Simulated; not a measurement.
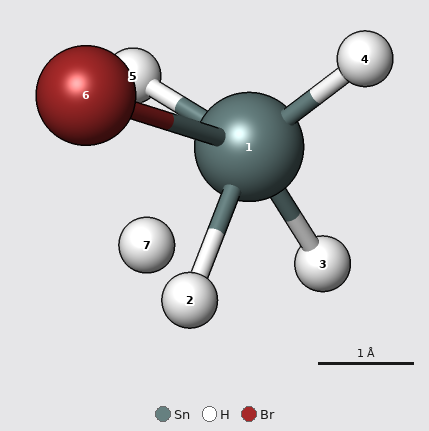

*The input geometry (ball-and-stick view, seen at a tilt; atoms are numbered from 1 in the order of the input). Sticks mark near contacts.*

Bond lengths as drawn: Br–Sn 2.99 Å and H–Sn 1.72 to 2.03 Å.

**Run report: SnH₅Br, molecular dynamics (part 1 of 4)**

The run: molecular dynamics of SnH₅Br. Method and program: RKS PBE/def2-SVP.

It belongs to a series of runs on one base structure; here: dynamics from the highest image of the converged band. Figures and captions count atoms from 1; the log counts them from 0 in places.

### Input
```yaml
crystal:
  periodic: [false, false, false]
  atoms:
    - { symbol: Sn, position_ang: [-0.183847, -7.0e-06, -0.138659] }
    - { symbol: H, position_ang: [-0.035691, 6.0e-05, 1.883439] }
    - { symbol: H, position_ang: [1.558996, -4.1e-05, -0.030113] }
    - { symbol: H, position_ang: [-0.686231, 1.497164, -0.815173] }
    - { symbol: H, position_ang: [-0.686259, -1.497142, -0.815234] }
    - { symbol: Br, position_ang: [-2.747151, -6.0e-05, 1.391797] }
    - { symbol: H, position_ang: [-0.971517, 2.7e-05, 1.932041] }
basis:
  gaussian: { orbitals: def2-SVP }
hamiltonian:
  xc: pbe
md:
  timestep: 0.5
  n_steps: 200
  ensemble: nve
  temperature: 300.0
  initial_velocities: maxwell_boltzmann
  seed: 11646
```

Run on 2 threads of Arm Neoverse V1, 24 GiB of memory available, shared host.

Launch command:
```bash
dft run input.yaml --threads 2 --pin off --max-ram 3072MiB --backend cpu --events-out ev --progress --plain --runs-dir out
```

### The program's output
```
Engine: dft, aarch64-unknown-linux-gnu
Functional definition: PBE
  parameter kappa = 0.804
  parameter beta = 0.06672455060314922
  exchange = pbe_x(kappa = kappa, mu = beta*pi^2/3)
  correlation = pbe_c(beta = beta)
926 factors; their error is unknown
mean field evaluation 1: about -75936.6493 eV, gradient 1.7e1 eV
mean field evaluation 2: about -75935.8340 eV, gradient 2.3e1 eV
mean field evaluation 4: about -75937.6036 eV, gradient 1.6e0 eV
mean field evaluation 8: about -75937.6097 eV, gradient 9.0e-2 eV
mean field evaluation 16: about -75937.5522 eV, gradient 5.4e-5 eV
mean field -75937.55221812 eV, -2790.6535716944 hartree, gradient 5.4e-5 eV, S^2 0.000000; 0 other end points of the search recorded, 0 dependent functions left out
the calculation of the forces begins
reference -75937.55225647 eV, -2790.6535731036 hartree; 31, 31 occupied and 52, 52 virtual orbitals, 926 factors
md step     0: t =     0.00 fs  T =   300.0 K  F+E_penalty+E_count = -75937.55221812 eV  E_kin = 0.193890 eV  conserved = -75937.35832812 eV  (24 SCF iters)
these checks for a lower state are left out or cut short: starts, cluster_reference, orbital_swaps, neighbouring_geometries, increment
926 factors; their error is unknown
mean field -75937.54926881 eV, -2790.6534633092 hartree, gradient 1.2e-5 eV, S^2 0.000000; 0 other end points of the search recorded, 0 dependent functions left out
the calculation of the forces begins
reference -75937.54930716 eV, -2790.6534647187 hartree; 31, 31 occupied and 52, 52 virtual orbitals, 926 factors
md step     1: t =     0.50 fs  T =   295.5 K  F+E_penalty+E_count = -75937.54926881 eV  E_kin = 0.190995 eV  conserved = -75937.35827424 eV  (27 SCF iters)
[... from here on the SCF iterations and repeated set-up lines of each step are left out, up to the last step ...]
md step     2: t =     1.00 fs  T =   282.1 K  F+E_penalty+E_count = -75937.54053234 eV  E_kin = 0.182346 eV  conserved = -75937.35818663 eV  (27 SCF iters)
md step     3: t =     1.50 fs  T =   261.8 K  F+E_penalty+E_count = -75937.52728912 eV  E_kin = 0.169210 eV  conserved = -75937.35807951 eV  (27 SCF iters)
md step     4: t =     2.00 fs  T =   237.0 K  F+E_penalty+E_count = -75937.51115771 eV  E_kin = 0.153192 eV  conserved = -75937.35796556 eV  (27 SCF iters)
md step     5: t =     2.50 fs  T =   210.5 K  F+E_penalty+E_count = -75937.49389196 eV  E_kin = 0.136036 eV  conserved = -75937.35785604 eV  (27 SCF iters)
md step     6: t =     3.00 fs  T =   184.8 K  F+E_penalty+E_count = -75937.47720098 eV  E_kin = 0.119441 eV  conserved = -75937.35775952 eV  (27 SCF iters)
md step     7: t =     3.50 fs  T =   162.3 K  F+E_penalty+E_count = -75937.46260168 eV  E_kin = 0.104918 eV  conserved = -75937.35768343 eV  (27 SCF iters)
md step     8: t =     4.00 fs  T =   144.9 K  F+E_penalty+E_count = -75937.45130124 eV  E_kin = 0.093669 eV  conserved = -75937.35763203 eV  (27 SCF iters)
md step     9: t =     4.50 fs  T =   133.9 K  F+E_penalty+E_count = -75937.44411998 eV  E_kin = 0.086512 eV  conserved = -75937.35760766 eV  (27 SCF iters)
md step    10: t =     5.00 fs  T =   129.7 K  F+E_penalty+E_count = -75937.44145187 eV  E_kin = 0.083842 eV  conserved = -75937.35761015 eV  (27 SCF iters)
md step    11: t =     5.50 fs  T =   132.5 K  F+E_penalty+E_count = -75937.44326549 eV  E_kin = 0.085628 eV  conserved = -75937.35763710 eV  (27 SCF iters)
md step    12: t =     6.00 fs  T =   141.5 K  F+E_penalty+E_count = -75937.44914099 eV  E_kin = 0.091457 eV  conserved = -75937.35768412 eV  (27 SCF iters)
md step    13: t =     6.50 fs  T =   155.6 K  F+E_penalty+E_count = -75937.45833758 eV  E_kin = 0.100592 eV  conserved = -75937.35774538 eV  (27 SCF iters)
md step    14: t =     7.00 fs  T =   173.4 K  F+E_penalty+E_count = -75937.46988364 eV  E_kin = 0.112069 eV  conserved = -75937.35781503 eV  (27 SCF iters)
md step    15: t =     7.50 fs  T =   193.1 K  F+E_penalty+E_count = -75937.48267830 eV  E_kin = 0.124792 eV  conserved = -75937.35788629 eV  (27 SCF iters)
md step    16: t =     8.00 fs  T =   213.0 K  F+E_penalty+E_count = -75937.49560100 eV  E_kin = 0.137649 eV  conserved = -75937.35795168 eV  (27 SCF iters)
md step    17: t =     8.50 fs  T =   231.5 K  F+E_penalty+E_count = -75937.50762498 eV  E_kin = 0.149619 eV  conserved = -75937.35800590 eV  (24 SCF iters)
md step    18: t =     9.00 fs  T =   247.4 K  F+E_penalty+E_count = -75937.51791950 eV  E_kin = 0.159878 eV  conserved = -75937.35804125 eV  (27 SCF iters)
md step    19: t =     9.50 fs  T =   259.8 K  F+E_penalty+E_count = -75937.52595315 eV  E_kin = 0.167899 eV  conserved = -75937.35805366 eV  (26 SCF iters)
md step    20: t =    10.00 fs  T =   268.5 K  F+E_penalty+E_count = -75937.53156986 eV  E_kin = 0.173530 eV  conserved = -75937.35803955 eV  (27 SCF iters)
md step    21: t =    10.50 fs  T =   273.9 K  F+E_penalty+E_count = -75937.53504034 eV  E_kin = 0.177042 eV  conserved = -75937.35799852 eV  (27 SCF iters)
md step    22: t =    11.00 fs  T =   277.2 K  F+E_penalty+E_count = -75937.53706688 eV  E_kin = 0.179133 eV  conserved = -75937.35793353 eV  (27 SCF iters)
md step    23: t =    11.50 fs  T =   279.9 K  F+E_penalty+E_count = -75937.53873176 eV  E_kin = 0.180880 eV  conserved = -75937.35785217 eV  (27 SCF iters)
md step    24: t =    12.00 fs  T =   284.1 K  F+E_penalty+E_count = -75937.54137874 eV  E_kin = 0.183613 eV  conserved = -75937.35776546 eV  (27 SCF iters)
md step    25: t =    12.50 fs  T =   292.0 K  F+E_penalty+E_count = -75937.54643546 eV  E_kin = 0.188747 eV  conserved = -75937.35768836 eV  (26 SCF iters)
md step    26: t =    13.00 fs  T =   305.7 K  F+E_penalty+E_count = -75937.55518817 eV  E_kin = 0.197552 eV  conserved = -75937.35763643 eV  (27 SCF iters)
md step    27: t =    13.50 fs  T =   326.3 K  F+E_penalty+E_count = -75937.56854344 eV  E_kin = 0.210919 eV  conserved = -75937.35762426 eV  (27 SCF iters)
md step    28: t =    14.00 fs  T =   354.6 K  F+E_penalty+E_count = -75937.58680980 eV  E_kin = 0.229147 eV  conserved = -75937.35766288 eV  (26 SCF iters)
md step    29: t =    14.50 fs  T =   389.6 K  F+E_penalty+E_count = -75937.60953680 eV  E_kin = 0.251778 eV  conserved = -75937.35775860 eV  (26 SCF iters)
md step    30: t =    15.00 fs  T =   429.4 K  F+E_penalty+E_count = -75937.63543677 eV  E_kin = 0.277526 eV  conserved = -75937.35791078 eV  (26 SCF iters)
md step    31: t =    15.50 fs  T =   470.8 K  F+E_penalty+E_count = -75937.66241436 eV  E_kin = 0.304303 eV  conserved = -75937.35811121 eV  (26 SCF iters)
md step    32: t =    16.00 fs  T =   509.6 K  F+E_penalty+E_count = -75937.68772277 eV  E_kin = 0.329382 eV  conserved = -75937.35834077 eV  (25 SCF iters)
md step    33: t =    16.50 fs  T =   541.1 K  F+E_penalty+E_count = -75937.70828426 eV  E_kin = 0.349717 eV  conserved = -75937.35856691 eV  (26 SCF iters)
md step    34: t =    17.00 fs  T =   560.8 K  F+E_penalty+E_count = -75937.72121357 eV  E_kin = 0.362473 eV  conserved = -75937.35874021 eV  (26 SCF iters)
md step    35: t =    17.50 fs  T =   565.9 K  F+E_penalty+E_count = -75937.72456986 eV  E_kin = 0.365771 eV  conserved = -75937.35879864 eV  (26 SCF iters)
md step    36: t =    18.00 fs  T =   556.4 K  F+E_penalty+E_count = -75937.71826142 eV  E_kin = 0.359577 eV  conserved = -75937.35868465 eV  (24 SCF iters)
md step    37: t =    18.50 fs  T =   536.0 K  F+E_penalty+E_count = -75937.70482773 eV  E_kin = 0.346448 eV  conserved = -75937.35837983 eV  (25 SCF iters)
md step    38: t =    19.00 fs  T =   513.2 K  F+E_penalty+E_count = -75937.68959589 eV  E_kin = 0.331654 eV  conserved = -75937.35794190 eV  (24 SCF iters)
md step    39: t =    19.50 fs  T =   498.5 K  F+E_penalty+E_count = -75937.67969673 eV  E_kin = 0.322182 eV  conserved = -75937.35751447 eV  (25 SCF iters)
md step    40: t =    20.00 fs  T =   502.2 K  F+E_penalty+E_count = -75937.68186485 eV  E_kin = 0.324589 eV  conserved = -75937.35727634 eV  (25 SCF iters)
md step    41: t =    20.50 fs  T =   529.9 K  F+E_penalty+E_count = -75937.69979851 eV  E_kin = 0.342456 eV  conserved = -75937.35734299 eV  (26 SCF iters)
md step    42: t =    21.00 fs  T =   579.9 K  F+E_penalty+E_count = -75937.73248306 eV  E_kin = 0.374790 eV  conserved = -75937.35769356 eV  (26 SCF iters)
md step    43: t =    21.50 fs  T =   644.2 K  F+E_penalty+E_count = -75937.77452045 eV  E_kin = 0.416338 eV  conserved = -75937.35818213 eV  (26 SCF iters)
md step    44: t =    22.00 fs  T =   711.2 K  F+E_penalty+E_count = -75937.81828964 eV  E_kin = 0.459662 eV  conserved = -75937.35862746 eV  (26 SCF iters)
md step    45: t =    22.50 fs  T =   770.2 K  F+E_penalty+E_count = -75937.85667595 eV  E_kin = 0.497774 eV  conserved = -75937.35890166 eV  (25 SCF iters)
md step    46: t =    23.00 fs  T =   814.0 K  F+E_penalty+E_count = -75937.88505450 eV  E_kin = 0.526087 eV  conserved = -75937.35896766 eV  (27 SCF iters)
md step    47: t =    23.50 fs  T =   840.3 K  F+E_penalty+E_count = -75937.90195239 eV  E_kin = 0.543092 eV  conserved = -75937.35886031 eV  (26 SCF iters)
md step    48: t =    24.00 fs  T =   850.9 K  F+E_penalty+E_count = -75937.90860952 eV  E_kin = 0.549962 eV  conserved = -75937.35864743 eV  (27 SCF iters)
md step    49: t =    24.50 fs  T =   850.4 K  F+E_penalty+E_count = -75937.90799331 eV  E_kin = 0.549595 eV  conserved = -75937.35839787 eV  (27 SCF iters)
md step    50: t =    25.00 fs  T =   844.2 K  F+E_penalty+E_count = -75937.90375450 eV  E_kin = 0.545590 eV  conserved = -75937.35816438 eV  (26 SCF iters)
md step    51: t =    25.50 fs  T =   837.7 K  F+E_penalty+E_count = -75937.89939856 eV  E_kin = 0.541420 eV  conserved = -75937.35797901 eV  (27 SCF iters)
md step    52: t =    26.00 fs  T =   835.4 K  F+E_penalty+E_count = -75937.89776346 eV  E_kin = 0.539910 eV  conserved = -75937.35785393 eV  (27 SCF iters)
md step    53: t =    26.50 fs  T =   840.2 K  F+E_penalty+E_count = -75937.90079417 eV  E_kin = 0.543007 eV  conserved = -75937.35778691 eV  (26 SCF iters)
md step    54: t =    27.00 fs  T =   853.8 K  F+E_penalty+E_count = -75937.90954729 eV  E_kin = 0.551780 eV  conserved = -75937.35776691 eV  (26 SCF iters)
md step    55: t =    27.50 fs  T =   876.6 K  F+E_penalty+E_count = -75937.92433864 eV  E_kin = 0.566557 eV  conserved = -75937.35778132 eV  (24 SCF iters)
md step    56: t =    28.00 fs  T =   908.4 K  F+E_penalty+E_count = -75937.94493121 eV  E_kin = 0.587113 eV  conserved = -75937.35781863 eV  (27 SCF iters)
md step    57: t =    28.50 fs  T =   948.2 K  F+E_penalty+E_count = -75937.97068717 eV  E_kin = 0.612809 eV  conserved = -75937.35787852 eV  (26 SCF iters)
md step    58: t =    29.00 fs  T =   994.3 K  F+E_penalty+E_count = -75938.00059952 eV  E_kin = 0.642631 eV  conserved = -75937.35796806 eV  (27 SCF iters)
md step    59: t =    29.50 fs  T =  1044.6 K  F+E_penalty+E_count = -75938.03319748 eV  E_kin = 0.675095 eV  conserved = -75937.35810264 eV  (25 SCF iters)
md step    60: t =    30.00 fs  T =  1095.5 K  F+E_penalty+E_count = -75938.06634663 eV  E_kin = 0.708048 eV  conserved = -75937.35829864 eV  (25 SCF iters)
md step    61: t =    30.50 fs  T =  1142.6 K  F+E_penalty+E_count = -75938.09705314 eV  E_kin = 0.738492 eV  conserved = -75937.35856146 eV  (24 SCF iters)
md step    62: t =    31.00 fs  T =  1179.9 K  F+E_penalty+E_count = -75938.12145341 eV  E_kin = 0.762585 eV  conserved = -75937.35886878 eV  (25 SCF iters)
md step    63: t =    31.50 fs  T =  1200.8 K  F+E_penalty+E_count = -75938.13523155 eV  E_kin = 0.776078 eV  conserved = -75937.35915349 eV  (24 SCF iters)
md step    64: t =    32.00 fs  T =  1199.7 K  F+E_penalty+E_count = -75938.13469179 eV  E_kin = 0.775392 eV  conserved = -75937.35929942 eV  (25 SCF iters)
md step    65: t =    32.50 fs  T =  1174.9 K  F+E_penalty+E_count = -75938.11850394 eV  E_kin = 0.759332 eV  conserved = -75937.35917178 eV  (25 SCF iters)
md step    66: t =    33.00 fs  T =  1131.0 K  F+E_penalty+E_count = -75938.08963264 eV  E_kin = 0.730941 eV  conserved = -75937.35869124 eV  (24 SCF iters)
md step    67: t =    33.50 fs  T =  1080.6 K  F+E_penalty+E_count = -75938.05631203 eV  E_kin = 0.698377 eV  conserved = -75937.35793521 eV  (23 SCF iters)
md step    68: t =    34.00 fs  T =  1042.0 K  F+E_penalty+E_count = -75938.03064310 eV  E_kin = 0.673461 eV  conserved = -75937.35718209 eV  (23 SCF iters)
md step    69: t =    34.50 fs  T =  1032.8 K  F+E_penalty+E_count = -75938.02431390 eV  E_kin = 0.667512 eV  conserved = -75937.35680152 eV  (23 SCF iters)
md step    70: t =    35.00 fs  T =  1061.6 K  F+E_penalty+E_count = -75938.04313389 eV  E_kin = 0.686116 eV  conserved = -75937.35701810 eV  (23 SCF iters)
md step    71: t =    35.50 fs  T =  1123.4 K  F+E_penalty+E_count = -75938.08377963 eV  E_kin = 0.726040 eV  conserved = -75937.35773993 eV  (24 SCF iters)
md step    72: t =    36.00 fs  T =  1201.5 K  F+E_penalty+E_count = -75938.13514407 eV  E_kin = 0.776518 eV  conserved = -75937.35862620 eV  (24 SCF iters)
md step    73: t =    36.50 fs  T =  1275.0 K  F+E_penalty+E_count = -75938.18335252 eV  E_kin = 0.824031 eV  conserved = -75937.35932178 eV  (25 SCF iters)
md step    74: t =    37.00 fs  T =  1326.7 K  F+E_penalty+E_count = -75938.21711890 eV  E_kin = 0.857475 eV  conserved = -75937.35964366 eV  (24 SCF iters)
md step    75: t =    37.50 fs  T =  1347.8 K  F+E_penalty+E_count = -75938.23070196 eV  E_kin = 0.871101 eV  conserved = -75937.35960077 eV  (23 SCF iters)
md step    76: t =    38.00 fs  T =  1337.9 K  F+E_penalty+E_count = -75938.22400229 eV  E_kin = 0.864691 eV  conserved = -75937.35931148 eV  (25 SCF iters)
md step    77: t =    38.50 fs  T =  1302.8 K  F+E_penalty+E_count = -75938.20093253 eV  E_kin = 0.842023 eV  conserved = -75937.35890989 eV  (24 SCF iters)
md step    78: t =    39.00 fs  T =  1251.6 K  F+E_penalty+E_count = -75938.16741418 eV  E_kin = 0.808918 eV  conserved = -75937.35849624 eV  (25 SCF iters)
md step    79: t =    39.50 fs  T =  1194.0 K  F+E_penalty+E_count = -75938.12979852 eV  E_kin = 0.771672 eV  conserved = -75937.35812694 eV  (25 SCF iters)
md step    80: t =    40.00 fs  T =  1138.9 K  F+E_penalty+E_count = -75938.09392053 eV  E_kin = 0.736096 eV  conserved = -75937.35782415 eV  (26 SCF iters)
md step    81: t =    40.50 fs  T =  1094.0 K  F+E_penalty+E_count = -75938.06466117 eV  E_kin = 0.707068 eV  conserved = -75937.35759293 eV  (26 SCF iters)
md step    82: t =    41.00 fs  T =  1065.1 K  F+E_penalty+E_count = -75938.04578908 eV  E_kin = 0.688354 eV  conserved = -75937.35743539 eV  (25 SCF iters)
md step    83: t =    41.50 fs  T =  1056.0 K  F+E_penalty+E_count = -75938.03987889 eV  E_kin = 0.682521 eV  conserved = -75937.35735821 eV  (25 SCF iters)
md step    84: t =    42.00 fs  T =  1068.9 K  F+E_penalty+E_count = -75938.04817742 eV  E_kin = 0.690801 eV  conserved = -75937.35737633 eV  (25 SCF iters)
md step    85: t =    42.50 fs  T =  1103.0 K  F+E_penalty+E_count = -75938.07037137 eV  E_kin = 0.712861 eV  conserved = -75937.35751001 eV  (25 SCF iters)
md step    86: t =    43.00 fs  T =  1155.1 K  F+E_penalty+E_count = -75938.10430497 eV  E_kin = 0.746530 eV  conserved = -75937.35777457 eV  (25 SCF iters)
md step    87: t =    43.50 fs  T =  1218.7 K  F+E_penalty+E_count = -75938.14578771 eV  E_kin = 0.787618 eV  conserved = -75937.35816952 eV  (26 SCF iters)
md step    88: t =    44.00 fs  T =  1284.3 K  F+E_penalty+E_count = -75938.18868345 eV  E_kin = 0.830023 eV  conserved = -75937.35866062 eV  (26 SCF iters)
md step    89: t =    44.50 fs  T =  1340.5 K  F+E_penalty+E_count = -75938.22551805 eV  E_kin = 0.866350 eV  conserved = -75937.35916791 eV  (24 SCF iters)
md step    90: t =    45.00 fs  T =  1375.9 K  F+E_penalty+E_count = -75938.24878913 eV  E_kin = 0.889229 eV  conserved = -75937.35955993 eV  (23 SCF iters)
md step    91: t =    45.50 fs  T =  1382.2 K  F+E_penalty+E_count = -75938.25300641 eV  E_kin = 0.893332 eV  conserved = -75937.35967483 eV  (23 SCF iters)
md step    92: t =    46.00 fs  T =  1358.0 K  F+E_penalty+E_count = -75938.23708908 eV  E_kin = 0.877702 eV  conserved = -75937.35938693 eV  (24 SCF iters)
md step    93: t =    46.50 fs  T =  1311.2 K  F+E_penalty+E_count = -75938.20611978 eV  E_kin = 0.847418 eV  conserved = -75937.35870211 eV  (23 SCF iters)
md step    94: t =    47.00 fs  T =  1258.2 K  F+E_penalty+E_count = -75938.17101924 eV  E_kin = 0.813181 eV  conserved = -75937.35783774 eV  (23 SCF iters)
md step    95: t =    47.50 fs  T =  1219.2 K  F+E_penalty+E_count = -75938.14512514 eV  E_kin = 0.787953 eV  conserved = -75937.35717263 eV  (23 SCF iters)
md step    96: t =    48.00 fs  T =  1209.2 K  F+E_penalty+E_count = -75938.13853474 eV  E_kin = 0.781499 eV  conserved = -75937.35703607 eV  (23 SCF iters)
md step    97: t =    48.50 fs  T =  1231.3 K  F+E_penalty+E_count = -75938.15328941 eV  E_kin = 0.795811 eV  conserved = -75937.35747871 eV  (23 SCF iters)
md step    98: t =    49.00 fs  T =  1275.6 K  F+E_penalty+E_count = -75938.18263228 eV  E_kin = 0.824391 eV  conserved = -75937.35824094 eV  (23 SCF iters)
md step    99: t =    49.50 fs  T =  1324.2 K  F+E_penalty+E_count = -75938.21478165 eV  E_kin = 0.855832 eV  conserved = -75937.35894938 eV  (23 SCF iters)
md step   100: t =    50.00 fs  T =  1360.2 K  F+E_penalty+E_count = -75938.23846819 eV  E_kin = 0.879122 eV  conserved = -75937.35934644 eV  (23 SCF iters)
md step   101: t =    50.50 fs  T =  1373.3 K  F+E_penalty+E_count = -75938.24692457 eV  E_kin = 0.887549 eV  conserved = -75937.35937577 eV  (24 SCF iters)
md step   102: t =    51.00 fs  T =  1361.3 K  F+E_penalty+E_count = -75938.23895660 eV  E_kin = 0.879830 eV  conserved = -75937.35912634 eV  (24 SCF iters)
md step   103: t =    51.50 fs  T =  1329.2 K  F+E_penalty+E_count = -75938.21778083 eV  E_kin = 0.859045 eV  conserved = -75937.35873552 eV  (24 SCF iters)
md step   104: t =    52.00 fs  T =  1285.3 K  F+E_penalty+E_count = -75938.18901838 eV  E_kin = 0.830697 eV  conserved = -75937.35832130 eV  (24 SCF iters)
md step   105: t =    52.50 fs  T =  1239.2 K  F+E_penalty+E_count = -75938.15887933 eV  E_kin = 0.800921 eV  conserved = -75937.35795850 eV  (24 SCF iters)
md step   106: t =    53.00 fs  T =  1199.5 K  F+E_penalty+E_count = -75938.13294569 eV  E_kin = 0.775262 eV  conserved = -75937.35768341 eV  (24 SCF iters)
md step   107: t =    53.50 fs  T =  1172.9 K  F+E_penalty+E_count = -75938.11553210 eV  E_kin = 0.758025 eV  conserved = -75937.35750733 eV  (25 SCF iters)
```

The PBE/def2-SVP dynamics run behind this (7 atoms in its input) took 3.9 min (wall time) on 2 threads of Arm Neoverse V1. The machine was shared, so the time is rough. The program was a development build.
